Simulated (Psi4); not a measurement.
**wB97X-V/6-31G(d) (spherical functions) run of Si2NH7 (SMILES [SiH3]N[SiH3])**

Aim: the vertical ionisation energy of Si2NH7 at wB97X-V/6-31G* (spherical functions), from 2 runs. 

Program for the calculation: Psi4 1.11.

## (1) The structure to begin with

The species is Si2NH7 (10 atoms), meant as a singlet with charge 0. As SMILES, `[SiH3]N[SiH3]`. The shape is that of a PBE0-D4/def2-TZVP optimisation.

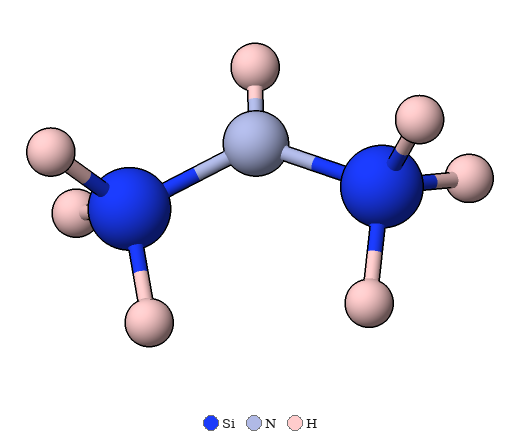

The structure, seen from a chosen angle (silicon blue, nitrogen light blue, hydrogen pink).

## (2) A single-point energy at wB97X-V/6-31G(d) (spherical functions)

calc.py reads:

```python
import psi4

psi4.set_memory('2200 MB')
psi4.set_num_threads(1)
psi4.set_output_file('h7nsi2.out', False)

m = psi4.geometry("""
0 1
Si    -1.042800     0.758390    -0.879990
N      0.119990     0.500410     0.368670
Si     0.995830    -0.935260     0.755390
H     -1.373610    -0.567260    -1.458240
H     -0.532280     1.645360    -1.962590
H     -2.274280     1.393560    -0.336440
H      0.361990     1.317290     0.912940
H      0.403090    -2.042290    -0.034740
H      0.897240    -1.243020     2.208320
H      2.444830    -0.827180     0.426680
units angstrom
symmetry c1
no_reorient
no_com
""")

psi4.set_options({
    'basis': '6-31G*',
    'puream': True,
    'e_convergence': 1e-09,
    'd_convergence': 1e-08,
    'scf_type': 'pk',
    'dft_radial_points': 99,
    'dft_spherical_points': 590,
})

energy_value = psi4.energy("wb97x-v", molecule=m)
print(f'wb97x-v energy: {energy_value:.10f} Eh')
for k, v in sorted(psi4.core.scalar_variables().items()):
    print(f'{k:45s} {v:18.10f}')
```

Launch:

```console
$ python calc.py
```

h7nsi2.out:

```text
[...]
  Running in c1 symmetry.
[...]
  Nuclear repulsion =  156.903590374845123
[...]
  Multiplicity = 1
[...]
  Nalpha       = 21
  Nbeta        = 21
[...]
    Number of basis functions: 64
[...]
   @RKS iter   1:  -637.67457743290606   -5.76721e-01   8.71142e-03 DIIS/ADIIS
[...]
   @RKS iter  10:  -637.81889084899490   -5.68434e-12   4.31865e-09 DIIS
[...]
    Orbital Energies [Eh]
    ---------------------
    Doubly Occupied:
       1A    -66.140016     2A    -66.140009     3A    -14.402712
       4A     -5.393584     5A     -5.393584     6A     -3.743938
       7A     -3.743927     8A     -3.742778     9A     -3.742762
      10A     -3.742311    11A     -3.742304    12A     -0.976650
      13A     -0.675596    14A     -0.655658    15A     -0.555266
      16A     -0.486819    17A     -0.478215    18A     -0.449948
      19A     -0.443557    20A     -0.433836    21A     -0.355869
[...]
  @RKS Final Energy:  -637.81889084899490
   => Energetics <=
    Nuclear Repulsion Energy =            156.9035903748451233
    One-Electron Energy =               -1193.1681849476976822
    Two-Electron Energy =                 435.9011071951618987
    DFT Exchange-Correlation Energy =     -37.6262301245587096
    Empirical Dispersion Energy =           0.0000000000000000
    VV10 Nonlocal Energy =                  0.1708266532544120
    Total Energy =                       -637.8188908489948972
[...]
 Multipole Moments:
 ------------------------------------------------------------------------------------
     Multipole            Electronic (a.u.)      Nuclear  (a.u.)        Total (a.u.)
 ------------------------------------------------------------------------------------
 L = 1.  Multiply by 2.5417464519 to convert [e a0] to [Debye]
 Dipole X            :         -0.1170043            0.2066038            0.0895995
 Dipole Y            :         -1.0325554            1.3287609            0.2962056
 Dipole Z            :         -0.9240455            1.1191336            0.1950881
 Magnitude           :                                                    0.3658212
[...]
```

The script printed:

```text
wb97x-v energy: -637.8188908490 Eh
CURRENT ENERGY                                   -637.8188908490
CURRENT REFERENCE ENERGY                         -637.8188908490
DD SOLVATION ENERGY                                 0.0000000000
DFT FUNCTIONAL TOTAL ENERGY                      -637.8188908490
DFT TOTAL ENERGY                                 -637.8188908490
DFT VV10 ENERGY                                     0.1708266533
DFT XC ENERGY                                     -37.6262301246
GRID ELECTRONS ALPHA                               21.0000016288
GRID ELECTRONS BETA                                21.0000016288
GRID ELECTRONS TOTAL                               42.0000032577
NUCLEAR REPULSION ENERGY                          156.9035903748
ONE-ELECTRON ENERGY                             -1193.1681849477
PCM POLARIZATION ENERGY                             0.0000000000
PE ENERGY                                           0.0000000000
SCF ITERATION ENERGY                             -637.8188908490
SCF ITERATIONS                                     10.0000000000
SCF TOTAL ENERGY                                 -637.8188908490
TWO-ELECTRON ENERGY                               435.9011071952
XC GRID RADIAL POINTS                              99.0000000000
XC GRID SPHERICAL POINTS                          590.0000000000
XC GRID TOTAL POINTS                           553058.0000000000
```

It took 3.7 min on 1 thread of Intel Xeon at 2.70GHz, shared host; peak memory 1.2 GiB.

## (3) The doublet cation at the same level

input.json reads:

```json
{
  "schema_name": "qcschema_input",
  "schema_version": 1,
  "molecule": {
    "schema_name": "qcschema_molecule",
    "schema_version": 2,
    "symbols": ["Si", "N", "Si", "H", "H", "H", "H", "H", "H", "H"],
    "geometry": [-1.9706064, 1.4331494, -1.66294009, 0.22674824, 0.94563785, 0.69668533, 1.88184597, -1.76738526, 1.42748022, -2.5957467, -1.07196604, -2.75567422, -1.00586342, 3.10927978, -3.70875759, -4.29776633, 2.63344674, -0.63577946, 0.68406196, 2.48931733, 1.72520657, 0.7617297, -3.85936877, -0.06564909, 1.69553787, -2.34896737, 4.17312, 4.62005912, -1.56314366, 0.80630834],
    "molecular_charge": 1,
    "molecular_multiplicity": 2,
    "fix_symmetry": "c1"
  },
  "driver": "energy",
  "model": {
    "method": "wb97x-v",
    "basis": "6-31G*"
  },
  "keywords": {
    "reference": "uks",
    "puream": true,
    "e_convergence": 1e-09,
    "d_convergence": 1e-08,
    "scf_type": "pk",
    "dft_radial_points": 99,
    "dft_spherical_points": 590,
    "maxiter": 100
  }
}
```

Launch:

```console
$ psi4 --qcschema input.json -n 1 --memory 2200MB
```

stdout:

```text
[...]
  Running in c1 symmetry.
[...]
  Nuclear repulsion =  156.903590362256068
[...]
  Multiplicity = 2
[...]
  Nalpha       = 21
  Nbeta        = 20
[...]
    Number of basis functions: 64
[...]
   @UKS iter   1:  -637.37528020200978   -2.77424e-01   5.97078e-03 DIIS/ADIIS
[...]
   @UKS iter  13:  -637.46464109745648   -7.84439e-12   8.33360e-09 DIIS
[...]
   @S^2 Observed:                7.583324474E-01
[...]
    Orbital Energies [Eh]
    ---------------------
    Alpha Occupied:
       1A    -66.351701     2A    -66.351694     3A    -14.737240
       4A     -5.610095     5A     -5.610094     6A     -3.961891
       7A     -3.961886     8A     -3.957939     9A     -3.957931
      10A     -3.957408    11A     -3.957405    12A     -1.293441
      13A     -0.921936    14A     -0.915474    15A     -0.799795
      16A     -0.764565    17A     -0.742509    18A     -0.659172
      19A     -0.655540    20A     -0.636977    21A     -0.629710
    Alpha Virtual:
      22A     -0.116540    23A     -0.050952    24A     -0.046178
      25A     -0.035571    26A     -0.035500    27A     -0.012218
[...]
  @UKS Final Energy:  -637.46464109745648
   => Energetics <=
    Nuclear Repulsion Energy =            156.9035903622560681
    One-Electron Energy =               -1183.4028665813261796
    Two-Electron Energy =                 426.3355958142454938
    DFT Exchange-Correlation Energy =     -37.4690218841559854
    Empirical Dispersion Energy =           0.0000000000000000
    VV10 Nonlocal Energy =                  0.1680611915240348
    Total Energy =                       -637.4646410974563651
[...]
 Multipole Moments:
 ------------------------------------------------------------------------------------
     Multipole            Electronic (a.u.)      Nuclear  (a.u.)        Total (a.u.)
 ------------------------------------------------------------------------------------
 L = 1.  Multiply by 2.5417464519 to convert [e a0] to [Debye]
 Dipole X            :          0.3389432           -0.0949108            0.2440324
 Dipole Y            :          1.1111273           -0.4571995            0.6539278
 Dipole Z            :          0.7283546           -0.3552558            0.3730988
 Magnitude           :                                                    0.7914392
[...]
```

The result, in JSON:

```text
{
 "driver": "energy",
 "model": {
  "method": "wb97x-v",
  "basis": "6-31G*"
 },
 "success": true,
 "return_result": -637.4646410974565,
 "properties": {
  "calcinfo_nbasis": 64,
  "calcinfo_nmo": 64,
  "calcinfo_nalpha": 21,
  "calcinfo_nbeta": 20,
  "calcinfo_natom": 10,
  "nuclear_repulsion_energy": 156.90359036225607,
  "return_energy": -637.4646410974565,
  "scf_one_electron_energy": -1183.4028665813262,
  "scf_two_electron_energy": 426.3355958142455,
  "scf_vv10_energy": 0.16806119152403484,
  "scf_xc_energy": -37.469021884155985,
  "scf_dipole_moment": [0.24403243917081086, 0.6539277648888986, 0.37309879548012836],
  "scf_total_energy": -637.4646410974565,
  "scf_iterations": 13
 }
}
```

It took 4.3 min on 1 thread of Intel Xeon at 2.70GHz, shared host; peak memory 1.2 GiB.

## (4) Summary of results

At wB97X-V/6-31G* (spherical functions):

| quantity | value |
| --- | --- |
| singlet Si2NH7: total energy | -637.81889 Eh |
| singlet Si2NH7: dipole moment | 0.93 D |
| singlet Si2NH7: HOMO energy | -9.68 eV |
| singlet Si2NH7: LUMO energy | 2.46 eV |
| singlet Si2NH7: HOMO–LUMO gap | 12.14 eV |
| doublet cation: total energy | -637.46464 Eh |
| doublet cation: HOMO energy (highest over α and β) | -17.13 eV |
| doublet cation: LUMO energy (lowest over α and β) | -9.59 eV |
| doublet cation: ⟨S²⟩ | 0.758 |
| vertical ionisation energy (to the doublet cation) | 9.640 eV |

**Reading.** Removing an electron at fixed nuclei costs 9.64 eV (930 kJ/mol). The negative HOMO energy of the first species, 9.68 eV, lies 0.04 eV above that difference.
